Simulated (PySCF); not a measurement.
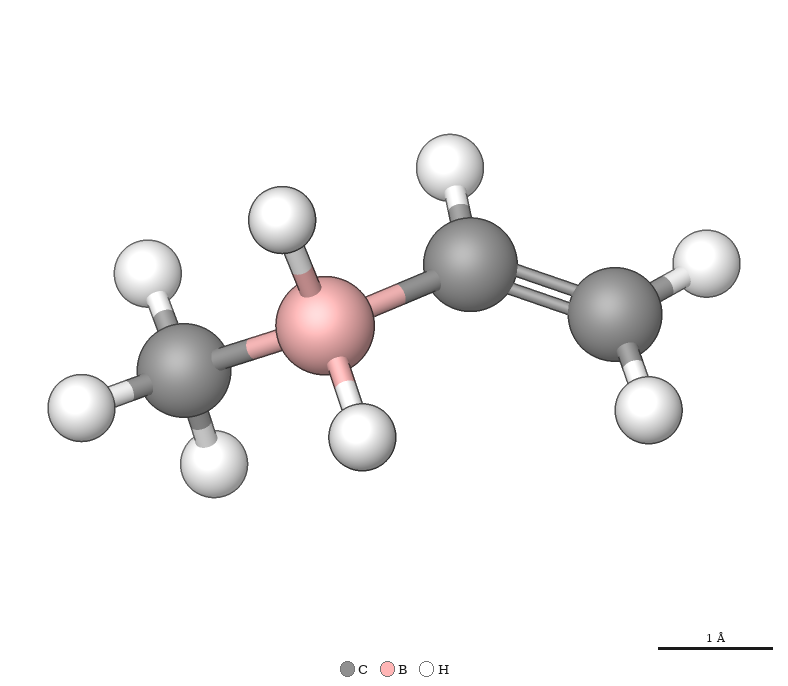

Simulated data, not a measurement (program: PySCF).

Ball-and-stick drawing of a structure. Multiple sticks mark multiple bonds (one Kekulé form).

The species has charge −1 and is a spin singlet.

### Count the atoms of each element.

C3H8B(-), 12 atoms: 3 carbon, 8 hydrogen and 1 boron.

### Count the bonded pairs by element.

6 C–H, 2 C–B, 2 B–H, 1 C–C.

### Write the SMILES.

C=C[BH2-]C

The PBE0-D3(BJ)/def2-SVP geometry optimisation behind this (12 atoms in its input) took 47 s (wall time) on one thread (processor not recorded).
